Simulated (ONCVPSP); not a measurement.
## Pseudopotential generation for Cu

Copper (Cu, Z = 29), core [Ar], reference valence 3d10 4s0.5 (an ion of charge +0.5), valence charge 11. Computed at this level: ONCV potential, PBEsol, scalar-relativistic, made with ONCVPSP 4.0.1.

### Input
```
# ATOM AND REFERENCE CONFIGURATION
# atsym  z   nc   nv     iexc    psfile
  Cu 29.00    5    2  -116133      upf
#
#   n    l    f
    1    0    2.00
    2    0    2.00
    2    1    6.00
    3    0    2.00
    3    1    6.00
    3    2   10.00
    4    0    0.50
#
# PSEUDOPOTENTIAL AND OPTIMIZATION
# lmax
    2
#
#   l,   rc,      ep,       ncon, nbas, qcut
    0    1.80    0.00    5    9    4.30
    1    1.60    0.03    4    7    4.80
    2    1.60    0.00    4    8    8.30
#
# LOCAL POTENTIAL
# lloc, lpopt,  rc(5),   dvloc0
    4    3    1.50    4.00
#
# VANDERBILT-KLEINMAN-BYLANDER PROJECTORs
# l, nproj, debl
    0    2    3.00
    1    2    2.50
    2    2    1.70
#
# MODEL CORE CHARGE
# icmod, fcfact, rcfact
    3    5.75    1.55
#
# LOG DERIVATIVE ANALYSIS
# epsh1, epsh2, depsh
   -2.00    5.00    0.02
#
# OUTPUT GRID
# rlmax, drl
    6.00    0.01
#
# TEST CONFIGURATIONS
# ncnf
    4
# nvcnf
#   n    l    f
    2
    3    2   10.00
    4    0    1.00
#
    2
    3    2   10.00
    4    0    0.00
#
    2
    3    2    9.00
    4    0    0.00
#
    2
    3    2    9.00
    4    0    2.00
#
```

Hardware: 1 CPU thread, shared host.

Launched with:
```bash
oncvpsp.x < Cu.dat > Cu.out
```

### Log (extracts)
```
ONCVPSP  (Optimized Norm-Conservinng Vanderbilt PSeudopotential)
scalar-relativistic version 4.0.1

#   n    l    f        energy (Ha)
    1    0    2.00    -3.2512317E+02
    2    0    2.00    -3.9152837E+01
    2    1    6.00    -3.3823709E+01
    3    0    2.00    -4.3539516E+00
    3    1    6.00    -2.7961878E+00
    3    2   10.00    -3.3606044E-01
    4    0    0.50    -2.9626268E-01

Reference configufation results
  iterations    39
  all-electron total energy (Ha)   -1.65337449D+03

Begin loop to  construct optimized pseudo wave functions
and semi-local pseudopoentials for all angular momenta

   Wellstate for l =  0  n =  6
     eigenvalue =   2.7037
     asymptotic potential =   3.2037
     half-point radius =  3.4695

Calculating optimized projector #   1

 for l=   0

    Fraction of norm inside rc  0.187087
    Optimizing pswf for qcut=   4.30 a_B^-1,  ecut=   9.24 Ha
    Residual kinetic energy error=  3.72D-04 Ha

    Energy error per electron        Cutoff
         Ha          eV             Ha
         0.01000     0.27211        3.33
         0.00100     0.02721        5.59
         0.00010     0.00272       54.05
         0.00001     0.00027       69.47

Calculating optimized projector #   2

 for l=   0

    Fraction of norm inside rc  0.110713
    Optimizing pswf for qcut=   4.30 a_B^-1,  ecut=   9.24 Ha
    Residual kinetic energy error=  7.07D-03 Ha

    Energy error per electron        Cutoff
         Ha          eV             Ha
         0.01000     0.27211        8.88
         0.00100     0.02721       13.47
         0.00010     0.00272       68.90
         0.00001     0.00027       90.26

   Wellstate for l =  1  n =  4
     eigenvalue =   0.0300
     asymptotic potential =   0.5300
     half-point radius =  3.6899

   Wellstate for l =  1  n =  6
     eigenvalue =   2.5300
     asymptotic potential =   3.0300
     half-point radius =  3.7685

Calculating optimized projector #   1

 for l=   1

    Fraction of norm inside rc  0.090642
    Optimizing pswf for qcut=   4.79 a_B^-1,  ecut=  11.48 Ha
    Residual kinetic energy error=  7.04D-03 Ha

    Energy error per electron        Cutoff
         Ha          eV             Ha
         0.01000     0.27211        9.30
         0.00100     0.02721       47.61
         0.00010     0.00272       58.80
         0.00001     0.00027       84.05

Calculating optimized projector #   2

 for l=   1

    Fraction of norm inside rc  0.104213
    Optimizing pswf for qcut=   4.79 a_B^-1,  ecut=  11.48 Ha
    Residual kinetic energy error=  4.05D-02 Ha

    Energy error per electron        Cutoff
         Ha          eV             Ha
         0.01000     0.27211       19.31
         0.00100     0.02721       69.83
         0.00010     0.00272       82.21
         0.00001     0.00027      111.44

   Wellstate for l =  2  n =  5
     eigenvalue =   1.3639
     asymptotic potential =   1.8639
     half-point radius =  4.2130

Calculating optimized projector #   1

 for l=   2

    Fraction of norm inside rc  0.849297
    Optimizing pswf for qcut=   8.31 a_B^-1,  ecut=  34.49 Ha
    Residual kinetic energy error=  4.71D-04 Ha

    Energy error per electron        Cutoff
         Ha          eV             Ha
         0.01000     0.27211       28.29
         0.00100     0.02721       33.10
         0.00010     0.00272       80.03
         0.00001     0.00027      112.70

Calculating optimized projector #   2

 for l=   2

    Fraction of norm inside rc  0.082031
    Optimizing pswf for qcut=   8.31 a_B^-1,  ecut=  34.49 Ha
    Residual kinetic energy error=  8.21D-04 Ha

    Energy error per electron        Cutoff
         Ha          eV             Ha
         0.01000     0.27211       27.96
         0.00100     0.02721       34.14
         0.00010     0.00272       75.74
         0.00001     0.00027      116.90

Construct Vanderbilt / Kleinmman-Bylander projectors

B matrix Hermiticity error, ll=   0
   1   2   -1.3227E-04

  Orthonormal projector coefficients -8.0867E+00  1.3443E+00

B matrix Hermiticity error, ll=   1
   1   2   -9.3965E-05

  Orthonormal projector coefficients -1.3134E+01  2.6456E+00

B matrix Hermiticity error, ll=   2
   1   2   -1.5118E-04

  Orthonormal projector coefficients -1.2755E+01 -4.5598E+00

Model core correction analysis
  based on d2Exc/dn_idn_j

d2excae - all-electron derivatives

   -2.502896D-02   -8.941947D-03
   -8.937024D-03   -4.615426D-02

d2excps - pseudofunction derivatives with no core correction

   -3.755293D-02   -9.626570D-03
   -9.620613D-03   -4.707585D-02

rms 2nd derivative error    6.297522E-03

rmatch, rhocmatch    0.7348   21.1762

Teter function model core charge with specified parameters

d2excps - pseudofunction derivatives with core correction

   -2.362841D-02   -9.141110D-03
   -9.135269D-03   -4.680832D-02

rms 2nd derivative error    7.855387E-04

Pseudoatom total energy  -45.997468

Diagnostic tests using Vanderbilt-Kleinman-Bylander pseudopotentials
  1 or more projectors used as specified by nproj input data

   l    rcore       rmatch      e in        delta e   norm test  slope test

   0   1.8024813   1.8572085  -0.2962627  -0.0000000   1.0000395   1.0000318
run_diag: lschvkbbe ERROR   2   2   0  60  2.70373731E+00  2.38336358E+00
   0   1.8024813   1.8572085   2.7037373  -0.3203737   3.0575229   1.0642025

   1   1.6088262   1.6576736   0.0300000   0.0000098   1.0003400   1.0003400
run_diag: lschvkbbe ERROR   2   2   1  60  2.53000000E+00  2.22700000E+00
   1   1.6088262   1.6576736   2.5300000  -0.3030000   0.9231978   1.2941243

   2   1.6088262   1.6576736  -0.3360604  -0.0000013   1.0001361   1.0001442
   2   1.6088262   1.6576736   1.3639396   0.0000251   1.0001568   1.0001568

 Testing for bound ghosts
   n   l    E NL Schr. Eq   E Basis Diag.   E Cutoff

       0                       -2.956415    106.54  WARNING - GHOST(-)
   1   0       -0.296263       -0.276984    106.54

       1                       -1.668674     84.48  WARNING - GHOST(-)
   2   1       -0.122219       -0.011163     84.48

   3   2       -0.336062       -0.334739    133.24

 Testing for highly-localized positive-energy ghosts
       l    <radius>/rc     E Basis Diag.   E Cutoff

Test configuration 0

   n   l     f        eae           eps        diff
   1   0  2.0000 -325.12316888
   2   0  2.0000  -39.15283676
   2   1  6.0000  -33.82370859
   3   0  2.0000   -4.35395164
   3   1  6.0000   -2.79618779
   3   2 10.0000   -0.33606044   -0.33606176   -1.32D-06
   4   0  0.5000   -0.29626268   -0.29626271   -2.74D-08

    Total energies and differences
      AE_ref= -1.65337449D+03  AE_tst= -1.65337449D+03  dif=  0.00D+00
      PS_ref= -4.59974685D+01  PS_tst= -4.59974685D+01  dif=  6.65D-10
      PSP excitation error= -6.65D-10

Test configuration 1

   n   l     f        eae           eps        diff
   1   0  2.0000 -324.97347039
   2   0  2.0000  -39.00749990
   2   1  6.0000  -33.67798976
   3   0  2.0000   -4.20429104
   3   1  6.0000   -2.64592314
   3   2 10.0000   -0.18594224   -0.18605541   -1.13D-04
   4   0  1.0000   -0.16936025   -0.16941822   -5.80D-05

    Total energies and differences
      AE_ref= -1.65337449D+03  AE_tst= -1.65349048D+03  dif= -1.16D-01
      PS_ref= -4.59974685D+01  PS_tst= -4.61134336D+01  dif= -1.16D-01
      PSP excitation error= -1.98D-05

Test configuration 2

   n   l     f        eae           eps        diff
   1   0  2.0000 -325.28907822
   2   0  2.0000  -39.31314948
   2   1  6.0000  -33.98450218
   3   0  2.0000   -4.51954537
   3   1  6.0000   -2.96243084
   3   2 10.0000   -0.50135177   -0.50103436    3.17D-04

    Total energies and differences
      AE_ref= -1.65337449D+03  AE_tst= -1.65319260D+03  dif=  1.82D-01
      PS_ref= -4.59974685D+01  PS_tst= -4.58156379D+01  dif=  1.82D-01
      PSP excitation error=  6.22D-05

Test configuration 3

   n   l     f        eae           eps        diff
   1   0  2.0000 -325.91458699
   2   0  2.0000  -39.95090070
   2   1  6.0000  -34.62084051
   3   0  2.0000   -5.14282741
   3   1  6.0000   -3.58067272
   3   2  9.0000   -1.08797326   -1.08733154    6.42D-04

    Total energies and differences
      AE_ref= -1.65337449D+03  AE_tst= -1.65240935D+03  dif=  9.65D-01
      PS_ref= -4.59974685D+01  PS_tst= -4.50327277D+01  dif=  9.65D-01
      PSP excitation error=  4.08D-04

Test configuration 4

   n   l     f        eae           eps        diff
   1   0  2.0000 -325.16519108
   2   0  2.0000  -39.22057682
   2   1  6.0000  -33.88892368
   3   0  2.0000   -4.39894928
   3   1  6.0000   -2.83583983
   3   2  9.0000   -0.35081469   -0.35142725   -6.13D-04
   4   0  2.0000   -0.21431783   -0.21425545    6.24D-05

    Total energies and differences
      AE_ref= -1.65337449D+03  AE_tst= -1.65341747D+03  dif= -4.30D-02
      PS_ref= -4.59974685D+01  PS_tst= -4.60401257D+01  dif= -4.27D-02
      PSP excitation error= -3.14D-04
```

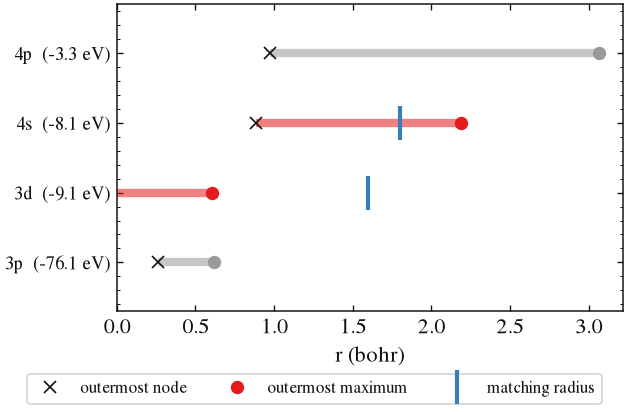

Fig. 1: Outer shells of the all-electron reference atom: each bar runs from the outermost node (or the nucleus) to the outermost maximum of u(r); the tick is the radius chosen for the pseudo-wave. Shells without a tick have no pseudo-wave of their own. Levels, nodes and maxima are from ld1.x, scalar-relativistic.

- Radii against the shells: 3d: 1.60 bohr, outside the maximum; 4s: 1.80 bohr, between node and maximum.

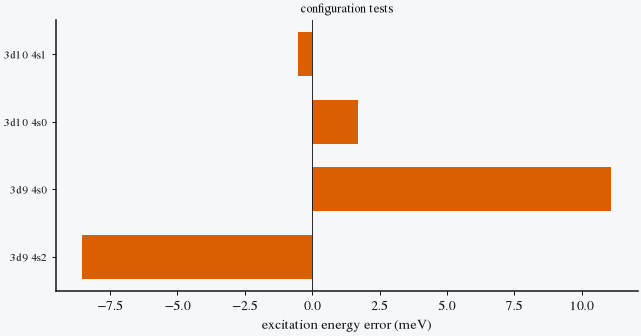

Fig. 2: Errors, all-electron minus pseudo, of the energies of valence configurations relative to the unpolarised reference 3d10 4s0.5.

- Worst configuration: 3d9 4s0 (charge +2): the error is +11 meV on an all-electron energy of +26.26 eV relative to the reference, or 0.042 %.
- Errors in meV: 3d10 4s1: -0.5; 3d10 4s0: +1.7; 3d9 4s0: +11; 3d9 4s2: -8.5. The potential isn't sound: its ghost test gives GHOST(-) flagged for s at -80.4 eV, p at -45.4 eV; no localised positive-energy state flagged.

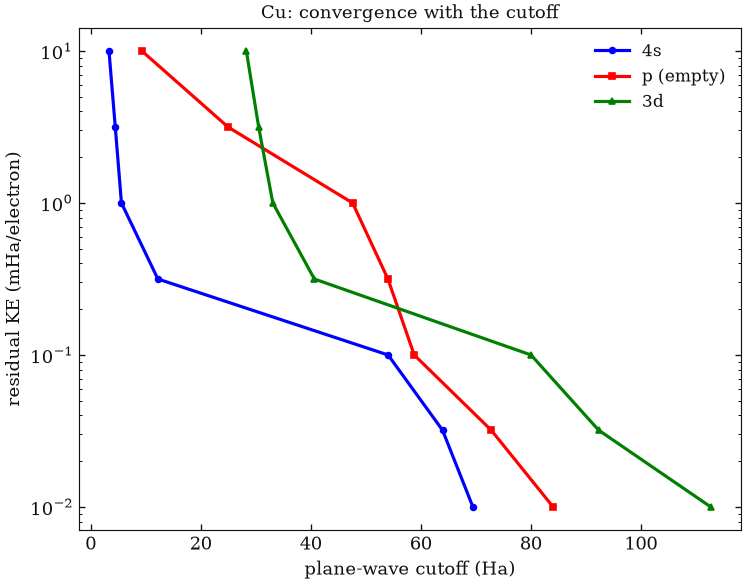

Fig. 3: Residual kinetic energy of the pseudo-waves (the first of each channel, and further valence shells) beyond the plane-wave cutoff, as the generator prints it.

- Cutoffs for 1 mHa per electron: p (empty): 48 Ha; 3d: 33 Ha; 4s: 5.6 Ha.
- Cutoffs for the occupied states: 33 Ha for 1 mHa and 80 Ha for 0.1 mHa per electron. The first is set by 3d.
- Hardest wave at 1 mHa per electron: p (empty), with rc = 1.60 bohr and qcut = 4.8 1/bohr. The optimisation minimises, but can't always remove, the kinetic energy above qcut²/2 = 11.5 Ha, and a larger rc would as a rule soften the wave at some cost in transferability.

### Results in brief

- outcome: generated, with a ghost state
- cutoffs needed: 33 Ha and 80 Ha (the cutoffs at which the residual kinetic energy of the hardest occupied pseudo-wave falls to 1 and 0.1 mHa per electron); the channels without a valence shell are harder: p needs 48 Ha for 1 mHa
- ghost test: GHOST(-) flagged for s at -80.4 eV, p at -45.4 eV; no localised positive-energy state flagged
- largest excitation error: +11 meV (all-electron minus pseudo) for 3d9 4s0, out of 4 test configurations
- rms error of d²Exc/dni dnj: 6.30 mHa without and 0.79 mHa with the model core
- range over which the phases arctan(r R′/R) at the test radius agree within 0.05 rad (a looser test near the poles than one of phase shifts): s: over the whole range computed; p: from about -1.2 Ha upwards; d: over the whole range computed; f: not judged, local potential alone
- wall time: 7.6 s

### Notes

The potential has a bound ghost state, so it can't be used as it stands.
